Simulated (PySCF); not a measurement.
**Geometry relaxation, with input and output: C$_{4}$H$_{9}$BO**

C$_{4}$H$_{9}$BO, computed with B3LYP-D3(BJ)/def2-SVP geometry optimisation from the GFN2-xTB point and Hessian, gas phase (PySCF 2.14.0).

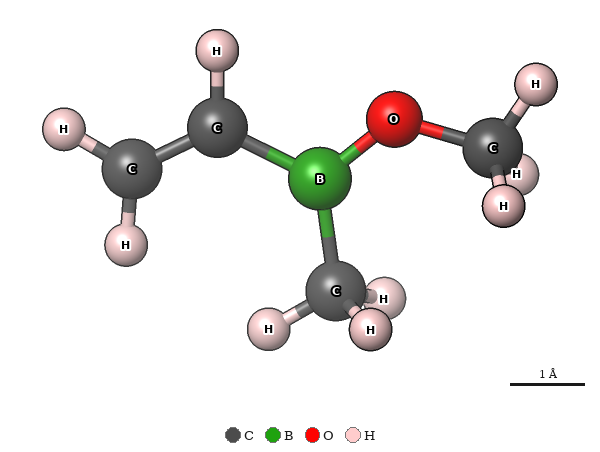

The input geometry (ball-and-stick view, seen at a tilt). Bond lengths as drawn: B–C 1.57 to 1.59 Å, B–O 1.34 Å, C–C 1.33 Å, C–H 1.08 to 1.09 Å and C–O 1.40 Å.

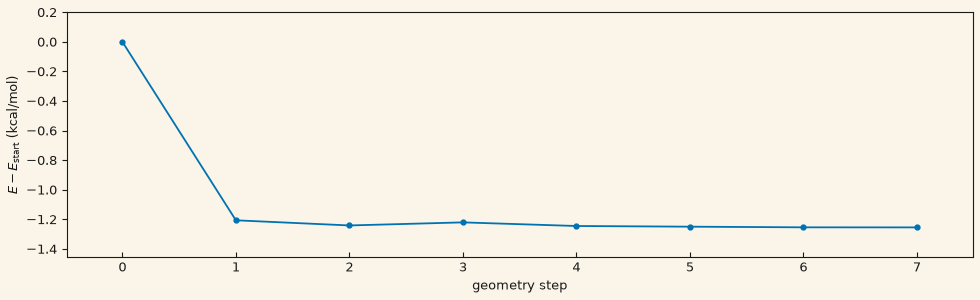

Progress of the relaxation, step by step (steps are counted from 0).

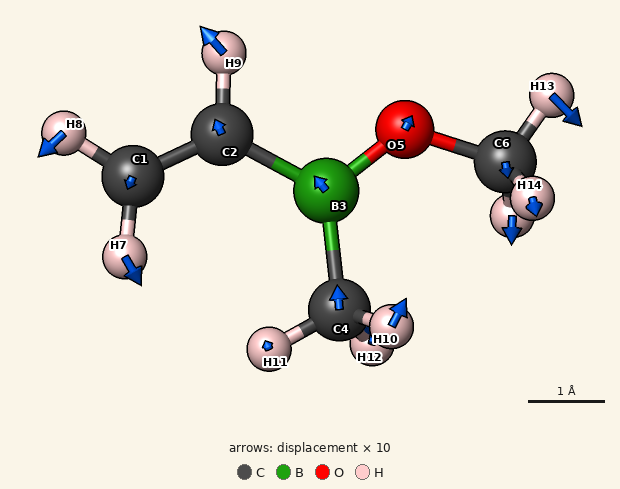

The starting structure with the displacements as blue arrows, magnified 10 times (ball-and-stick view, seen at a tilt). The two geometries are laid on each other by the best rigid fit. The energy falls by 1.25 kcal/mol in 7 geometry steps. The largest force component goes from 0.83 to 0.007 eV/Å. The largest move after the best rigid fit is that of H13, 0.060 Å. Largest moves by element: H 0.060 Å, C 0.035 Å, B 0.027 Å, O 0.022 Å. Among the contacts that change: B3–O5 1.343 → 1.364 Å, C1–H7 1.078 → 1.096 Å, C4–H12 1.090 → 1.105 Å, C4–H10 1.090 → 1.105 Å. (Atoms are counted from 1 in the order of the input.)

These pictures come from the run below.

**Input file**
```
{"job": {"xc": "B3LYP", "basis": "def2-SVP", "kind": "refine"}, "charge": 0, "multiplicity": 1}
C      2.541057    -0.663201    -0.700432
C      1.350528    -1.066026    -0.272197
B      0.054319    -0.189150    -0.156306
C     -0.011458     1.353095    -0.554861
O     -1.012977    -0.855097     0.314500
C     -2.282722    -0.288532     0.507963
H      2.718332     0.351724    -1.018521
H      3.394913    -1.321536    -0.755277
H      1.252955    -2.103078     0.030645
H     -0.310754     1.960424     0.298999
H      0.930582     1.747418    -0.920783
H     -0.759597     1.521149    -1.329176
H     -2.940653    -1.066495     0.898537
H     -2.238305     0.538188     1.222454
H     -2.690632     0.089106    -0.433769
```

The first line tells a small driver script what to run in PySCF; the rest is the geometry in Å.

Command:
```bash
OMP_NUM_THREADS=1 python <driver script> task.json out
```

**The program's output**
```
step      E/eV     max force
  0     -7014.59925   1.0561
  1     -7014.65156   0.2492
  2     -7014.65307   0.1150
  3     -7014.65217   0.1855
  4     -7014.65323   0.0516
  5     -7014.65343   0.0536
  6     -7014.65362   0.0221
  7     -7014.65364   0.0071
```

**Trajectory as extended XYZ (Å, eV, eV/Å), 8 frames, from step=0 to step=7**
```
15
Properties=species:S:1:pos:R:3:forces:R:3 step=0 energy=-7014.59925
C     2.5411   -0.6632   -0.7004    0.2170   0.1310  -0.0940
C     1.3505   -1.0660   -0.2722   -0.7880   0.1180   0.1800
B     0.0543   -0.1892   -0.1563    0.8350   0.5310  -0.3690
C    -0.0115    1.3531   -0.5549    0.0150  -0.7420   0.1960
O    -1.0130   -0.8551    0.3145   -0.3510  -0.4820   0.2260
C    -2.2827   -0.2885    0.5080    0.1830  -0.0260  -0.0440
H     2.7183    0.3517   -1.0185    0.0880   0.6280  -0.1920
H     3.3949   -1.3215   -0.7553    0.4570  -0.3790  -0.0210
H     1.2530   -2.1031    0.0306   -0.0450  -0.4960   0.1450
H    -0.3108    1.9604    0.2990   -0.1740   0.2760   0.4030
H     0.9306    1.7474   -0.9208    0.4620   0.1450  -0.1670
H    -0.7596    1.5211   -1.3292   -0.3790   0.0730  -0.3440
H    -2.9407   -1.0665    0.8985   -0.2450  -0.1500   0.1080
H    -2.2383    0.5382    1.2225   -0.0720   0.2510   0.2250
H    -2.6906    0.0891   -0.4338   -0.2040   0.1230  -0.2520
15
Properties=species:S:1:pos:R:3:forces:R:3 step=1 energy=-7014.65156
C     2.5450   -0.6501   -0.7288    0.0150   0.0300  -0.0080
C     1.3673   -1.0860   -0.2517    0.0670  -0.0730   0.0110
B     0.0758   -0.2160   -0.1429   -0.2260  -0.0680   0.0800
C    -0.0140    1.3119   -0.5298    0.0540   0.1660  -0.0440
O    -1.0267   -0.8780    0.3275    0.1580   0.0630  -0.0610
C    -2.2833   -0.2598    0.4935   -0.0780  -0.0410   0.0280
H     2.6790    0.3803   -1.0839   -0.0130  -0.0700   0.0310
H     3.4313   -1.2935   -0.7915   -0.0340   0.0230  -0.0040
H     1.3086   -2.1326    0.0833   -0.0090   0.0610  -0.0230
H    -0.3594    1.9187    0.3291    0.0210  -0.0570  -0.0380
H     0.9380    1.7427   -0.8762   -0.0410  -0.0230   0.0130
H    -0.7615    1.4729   -1.3292    0.0220  -0.0250   0.0290
H    -2.9934   -1.0137    0.8705    0.0450   0.0410  -0.0230
H    -2.2378    0.5699    1.2208    0.0020  -0.0130  -0.0130
H    -2.6735    0.1412   -0.4589    0.0180  -0.0140   0.0220
15
Properties=species:S:1:pos:R:3:forces:R:3 step=2 energy=-7014.65307
C     2.5528   -0.6431   -0.6955    0.0260   0.0060  -0.0110
C     1.3584   -1.0899   -0.2754    0.0150  -0.0320  -0.0040
B     0.0701   -0.2135   -0.1575   -0.1010  -0.0440   0.0330
C    -0.0162    1.3124   -0.5588    0.0140   0.0690  -0.0200
O    -1.0238   -0.8727    0.3292    0.0720   0.0330  -0.0350
C    -2.2815   -0.2613    0.5117   -0.0340   0.0010   0.0090
H     2.7061    0.4019   -0.9902   -0.0060  -0.0270   0.0020
H     3.4344   -1.2916   -0.7661   -0.0200   0.0200   0.0080
H     1.2801   -2.1496    0.0059   -0.0040   0.0220   0.0030
H    -0.3318    1.9278    0.3034    0.0000  -0.0130  -0.0030
H     0.9287    1.7294   -0.9364   -0.0090  -0.0080   0.0040
H    -0.7848    1.4705   -1.3380    0.0170  -0.0190   0.0190
H    -2.9845   -1.0213    0.8855    0.0160   0.0160  -0.0060
H    -2.2323    0.5609    1.2473    0.0010  -0.0130  -0.0130
H    -2.6801    0.1483   -0.4333    0.0130  -0.0090   0.0160
15
Properties=species:S:1:pos:R:3:forces:R:3 step=3 energy=-7014.65217
C     2.5418   -0.6560   -0.7285   -0.0170  -0.0200   0.0160
C     1.3608   -1.0784   -0.2499   -0.0260   0.0630  -0.0090
B     0.0705   -0.1981   -0.1422    0.1720   0.0380  -0.0580
C    -0.0018    1.3330   -0.5405   -0.0590  -0.0790   0.0430
O    -1.0191   -0.8639    0.3283   -0.1190  -0.0440   0.0490
C    -2.2890   -0.2749    0.5034    0.0600   0.0530  -0.0210
H     2.6852    0.3699   -1.0826    0.0040   0.0340  -0.0080
H     3.4193   -1.3081   -0.7929    0.0200  -0.0140  -0.0040
H     1.2871   -2.1210    0.0853    0.0060  -0.0360   0.0040
H    -0.3627    1.9392    0.3098    0.0040   0.0080  -0.0140
H     0.9586    1.7530   -0.8699    0.0070   0.0050  -0.0060
H    -0.7335    1.4844   -1.3547   -0.0020   0.0140   0.0000
H    -2.9799   -1.0469    0.8680   -0.0350  -0.0340   0.0160
H    -2.2584    0.5449    1.2417   -0.0010   0.0040   0.0010
H    -2.6833    0.1309   -0.4436   -0.0130   0.0080  -0.0110
15
Properties=species:S:1:pos:R:3:forces:R:3 step=4 energy=-7014.65323
C     2.5485   -0.6477   -0.7105    0.0120  -0.0010  -0.0040
C     1.3605   -1.0868   -0.2656   -0.0130  -0.0040   0.0050
B     0.0698   -0.2115   -0.1543   -0.0080   0.0070   0.0140
C    -0.0073    1.3226   -0.5312   -0.0150  -0.0060  -0.0490
O    -1.0273   -0.8755    0.3124    0.0100   0.0090   0.0120
C    -2.2886   -0.2687    0.4882   -0.0210   0.0050   0.0060
H     2.6931    0.3881   -1.0368    0.0040   0.0090  -0.0010
H     3.4315   -1.2936   -0.7725   -0.0020   0.0010  -0.0010
H     1.2880   -2.1382    0.0441   -0.0030  -0.0080   0.0010
H    -0.2855    1.9255    0.3519    0.0000   0.0010   0.0080
H     0.9313    1.7313   -0.9316   -0.0010   0.0020   0.0080
H    -0.7992    1.5024   -1.2815    0.0190  -0.0010   0.0190
H    -2.9713   -1.0122    0.9278    0.0150   0.0220  -0.0150
H    -2.2364    0.6027    1.1655    0.0060  -0.0350  -0.0250
H    -2.7116    0.0696   -0.4741   -0.0040  -0.0010   0.0220
15
Properties=species:S:1:pos:R:3:forces:R:3 step=5 energy=-7014.65343
C     2.5502   -0.6454   -0.7051    0.0080   0.0050  -0.0060
C     1.3606   -1.0881   -0.2675    0.0030  -0.0190   0.0050
B     0.0704   -0.2132   -0.1540   -0.0520  -0.0100   0.0080
C    -0.0149    1.3140   -0.5540    0.0360   0.0180   0.0200
O    -1.0237   -0.8723    0.3287    0.0290   0.0080  -0.0270
C    -2.2826   -0.2615    0.5079   -0.0070  -0.0260   0.0020
H     2.6966    0.3937   -1.0209    0.0000  -0.0050   0.0010
H     3.4332   -1.2913   -0.7708   -0.0050   0.0030   0.0030
H     1.2872   -2.1424    0.0332   -0.0030   0.0060   0.0010
H    -0.3384    1.9251    0.3075   -0.0050   0.0010   0.0070
H     0.9323    1.7329   -0.9216    0.0060   0.0000  -0.0060
H    -0.7765    1.4709   -1.3378   -0.0200  -0.0030  -0.0210
H    -2.9875   -1.0232    0.8728    0.0050   0.0030   0.0030
H    -2.2348    0.5542    1.2486   -0.0080   0.0220   0.0170
H    -2.6765    0.1548   -0.4353    0.0120  -0.0030  -0.0060
15
Properties=species:S:1:pos:R:3:forces:R:3 step=6 energy=-7014.65362
C     2.5482   -0.6479   -0.7105    0.0040  -0.0010   0.0000
C     1.3602   -1.0862   -0.2645   -0.0040   0.0010   0.0010
B     0.0702   -0.2097   -0.1522    0.0060  -0.0020  -0.0020
C    -0.0104    1.3197   -0.5467    0.0030  -0.0080   0.0080
O    -1.0236   -0.8713    0.3247   -0.0030  -0.0030   0.0010
C    -2.2850   -0.2658    0.5034    0.0150  -0.0030  -0.0030
H     2.6942    0.3885   -1.0345    0.0010   0.0030  -0.0010
H     3.4301   -1.2952   -0.7753    0.0010   0.0000   0.0000
H     1.2863   -2.1381    0.0437   -0.0010  -0.0030   0.0010
H    -0.3335    1.9282    0.3167   -0.0040   0.0050   0.0070
H     0.9380    1.7372   -0.9126    0.0080   0.0010  -0.0040
H    -0.7718    1.4799   -1.3308   -0.0100   0.0010  -0.0100
H    -2.9818   -1.0253    0.8860   -0.0130  -0.0160   0.0080
H    -2.2397    0.5637    1.2291    0.0030   0.0170   0.0130
H    -2.6859    0.1304   -0.4448   -0.0060   0.0070  -0.0180
15
Properties=species:S:1:pos:R:3:forces:R:3 step=7 energy=-7014.65364
C     2.5486   -0.6476   -0.7096   -0.0010  -0.0010   0.0010
C     1.3601   -1.0868   -0.2655   -0.0010   0.0020  -0.0010
B     0.0700   -0.2103   -0.1529    0.0070   0.0010  -0.0010
C    -0.0106    1.3195   -0.5461   -0.0040  -0.0020  -0.0020
O    -1.0239   -0.8720    0.3236   -0.0040  -0.0020   0.0030
C    -2.2848   -0.2657    0.5027    0.0010   0.0040  -0.0010
H     2.6949    0.3893   -1.0323    0.0000   0.0000   0.0000
H     3.4307   -1.2946   -0.7741    0.0000   0.0000   0.0000
H     1.2860   -2.1390    0.0415    0.0000  -0.0010   0.0000
H    -0.3306    1.9277    0.3191    0.0000   0.0000   0.0000
H     0.9370    1.7365   -0.9152    0.0010   0.0000   0.0000
H    -0.7750    1.4805   -1.3277    0.0020   0.0000   0.0020
H    -2.9813   -1.0239    0.8897   -0.0010  -0.0030   0.0010
H    -2.2380    0.5673    1.2254    0.0010   0.0000  -0.0010
H    -2.6874    0.1271   -0.4468   -0.0020   0.0010  -0.0020
```

**Summary**

| quantity | value |
| --- | --- |
| outcome | converged |
| total energy | −257.783769 hartree |
| hardware | 1 CPU thread, shared host |
| wall time | 65 s |
| peak memory | 0.56 GiB |

Hardware used: one thread of AMD EPYC 7B13. The machine was shared with other jobs.
